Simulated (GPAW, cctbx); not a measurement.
# How far are the atoms of ZnCd from free atoms?

Question: by how much does bonding change the X-ray structure factors of ZnCd, and what does a routine refinement make of it?

The start was made by putting kin elements into a known structure type; the compound need not exist, or be stable, in this form. All numbers below are calculated.

**1. Find the equilibrium geometry**

The density hangs on the geometry, so cell and atoms are relaxed first, with the symmetry held. The cutoff is set higher than for the density because stress converges slowly with plane waves.

Settings: GPAW 26.7.0, PBE, 570 eV, 5×5×5 k-points, Fermi–Dirac width 0.05 eV, BFGS to 0.03 eV/Å.

```text
cell
1.0
     3.223000000    0.000000000    0.000000000
     0.000000000    3.223000000    0.000000000
     0.000000000    0.000000000    3.223000000
Cd Zn
1 1
Direct
0.500000000 0.500000000 0.500000000
0.000000000 0.000000000 0.000000000
```

```console
$ OMP_NUM_THREADS=1 mpirun -n 4 gpaw python run.py > gpaw.log
```

```text
BFGS:    0       -1.779540        1.298701
BFGS:    1       -1.844309        1.015830
BFGS:    2       -1.959353        0.163230
BFGS:    3       -1.963262        0.027483
cell  3.3847 3.3847 3.3847  90.00 90.00 90.00
volume 38.777 A^3, largest force 0.000 eV/A, largest stress 0.23 GPa
```

The cell moved far, while the k-mesh and basis were chosen for the start, so the final shape may be somewhat biased.

After 3 steps the volume has changed by +15.8 % and the energy by -0.184 eV; the largest stress left is 0.23 GPa. It took 20 s on 4 cores of Arm Neoverse N1 (shared host), peak memory 0.67 GiB.

Relaxed structure: Pm-3m (no. 221), a = 3.3847 Å, b = 3.3847 Å, c = 3.3847 Å, α = 90.00°, β = 90.00°, γ = 90.00°.

| atom | mult. | x | y | z |
| --- | --- | --- | --- | --- |
| Cd1 | 1 | 1/2 | 1/2 | 1/2 |
| Zn1 | 1 | 0 | 0 | 0 |

**2. The all-electron density**

X-rays see the whole electron density, so the PAW density is rebuilt with its core regions. Subtracting spherical free atoms from the same code cancels the cores and leaves the deformation density Δρ, the part due to bonding.

Settings: PBE, 450 eV, 6×6×6 k-points, Fermi–Dirac width 0.05 eV; primitive cell of 2 atoms.

```console
$ OMP_NUM_THREADS=1 mpirun -n 4 gpaw python run.py > gpaw.log
```

```text
|iter:   1|       0s |   -1.960131 | +0.04 |       |
|iter:   2|       1s |   -1.943669 | -2.13 | -1.46 |
|iter:   3|       1s |   -1.869690 | -1.86 | -1.49 |
...
|iter:   7|       3s |   -1.869813c| -6.00 | -3.76 |
|iter:   8|       3s |   -1.869815c| -6.61 | -4.03c|
|iter:   9|       4s |   -1.869815c| -7.50c| -5.22c|
```

```text
grid (36, 36, 36)  electrons 78.000  moved by bonding 0.329 e
deformation density beyond 0.5 A of the nuclei: max 0.019, min -0.055 e/A^3
atom        x       y       z   Voronoi charge  moment
Cd1    0.5000  0.5000  0.5000      0.050       0.00
Zn2    0.0000  0.0000  0.0000     -0.050       0.00
mean inner potential of superposed free atoms 18.212 V
total magnetic moment 0.000 muB
```

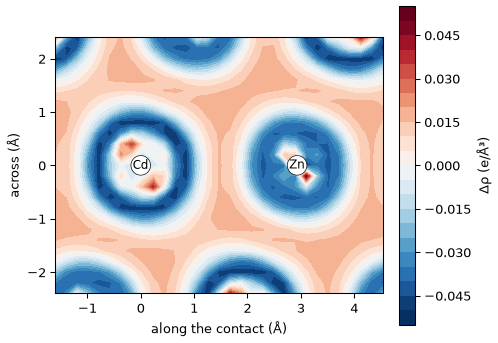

Deformation density in a plane through the shortest contact of the Cd atom at the origin; red gains electrons, blue loses them.

Zn gains most (-0.05 e) and Cd loses most (+0.05 e), which isn't the order of electronegativity: valence and coordination count too, and Voronoi cells cut space at the midplane whatever the atoms' sizes. Along the shortest contact from the Cd atom at the map's origin, Cd–Zn at 2.93 Å, Δρ is +0.02 e/Å³ at the midpoint: little piles up between the atoms, as is usual in a metallic crystal, which this run finds. At the midpoints of other shortest contacts it is +0.01 (Cd–Cd, 3.38 Å) e/Å³. Point values carry grid noise of about 0.01 e/Å³. The run needed 9 iterations, 10 s.

**3. Structure factors**

The Fourier components of Δρ, added to those of the free atoms, give the static X-ray structure factors; the Mott–Bethe relation turns them into the Fourier components V of the potential that fast electrons feel.

```text
static structure factors of the conventional cell: F in electrons, V (Mott-Bethe) in volts
   h  k  l      d  |F| table  |F| free   |F| DFT   change   |V| free  |V| DFT  change %
   0  1  0  3.3847    15.859    15.869    15.844   -0.025     2.885    2.920      1.2
   0  1  1  2.3933    62.357    62.220    62.045   -0.175    10.685   10.803      1.1
   1  1  1  1.9542    13.392    13.467    13.504    0.037     2.046    2.030     -0.8
   0  2  0  1.6923    54.379    54.190    54.183   -0.007     8.061    8.063      0.0
   0  2  1  1.5137    12.004    12.092    12.126    0.034     1.600    1.591     -0.6
   1  2  1  1.3818    48.805    48.684    48.750    0.066     6.617    6.602     -0.2
   0  2  2  1.1967    44.600    44.551    44.613    0.062     5.662    5.652     -0.2
   1  2  2  1.1282    10.627    10.697    10.705    0.007     1.099    1.098     -0.1
   0  3  0  1.1282    10.627    10.697    10.708    0.011     1.099    1.097     -0.2
   0  3  1  1.0703    41.309    41.310    41.348    0.038     4.968    4.963     -0.1
   1  3  1  1.0205    10.275    10.340    10.342    0.002     0.943    0.943     -0.0
   2  2  2  0.9771    38.669    38.698    38.716    0.018     4.435    4.433     -0.0
   0  3  2  0.9387    10.044    10.100    10.096   -0.003     0.823    0.823      0.0
   1  3  2  0.9046    36.509    36.547    36.556    0.009     4.010    4.009     -0.0
```

The largest X-ray change is -0.17 e on 011, 0.3 % of |F|. For electrons V goes as (Z − F)/g², so a change of F counts against Z − F, which is small at low angle and wherever the atoms' terms cancel: |V| of 010 moves by +1.2 % (2.88 to 2.92 V) against -0.2 % in |F|. The last three rows change by 0.02 e or less, against 0.17 e at the top: the effect is concentrated at low angle. The tabulated Hartree–Fock atoms differ from the free DFT atoms by up to 0.19 e, so the choice of reference atom matters too.

**4. Refining ordinary atoms against data with bonding**

Routine crystallography fits spherical atoms. To see the bias, intensities are simulated from tabulated atoms plus the DFT change ΔF, so that bonding alone can misfit (2516 reflections of the full sphere, merged to the counts below, to 0.4 Å, 1 % proportional noise plus counting noise, assumed isotropic U as listed, Δρ smeared by the mean U) and refined with cctbx over different ranges.

```csv
range,data,R1,GooF,U Cd1 (true 0.0056),U Zn1 (true 0.0067),largest shift (Å),"Δρ max, min (e/Å³)"
all data,91,0.0020,1.02,0.0056,0.0067,0.0000,"0.23, -0.21"
"low resolution, d > 0.84",15,0.0019,0.98,0.0055,0.0067,0.0000,"0.07, -0.06"
"high order, d < 0.75",70,0.0022,1.05,0.0056,0.0067,0.0000,"0.13, -0.15"
"occupancies free, d > 0.7",23,0.0016,0.90,0.0056,0.0066,0.0000,"0.10, -0.07"
```

With all data GooF is 1.02, so at this noise the bonding hardly shows; the top residual peak lies 1.69 Å from Cd and 1.69 Å from Cd, between them. No U is off by more than 3 s.u. at low resolution. Symmetry fixes every coordinate, so the shifts are zero by construction. With Cd1 held at 1 and the scale free, the other occupancies refine to Zn1 0.999(0.001), within three s.u. of full.

**5. Answer**

Bonding moves 0.33 e in the primitive cell of ZnCd and changes the structure factors of the conventional cell in the table above by at most 0.17 e (011, 0.3 %). The shortest bond, Cd–Zn, has Δρ = +0.02 e/Å³ at its midpoint, with no localised bond charge. With all data GooF is 1.02, so at this noise the bonding hardly shows. Limits: static density, frozen cores, no spin–orbit coupling.

[Outputs are excerpts: Python notices, other lines and further rows are left out; steps that failed or that the build refused (PBEsol, TPSS) are not shown.]

[Logs are printed without paths, hosts, clocks, repeated set-up lines and the standing remarks that a program may print on its own settings, such as how far it seeks lower states.]
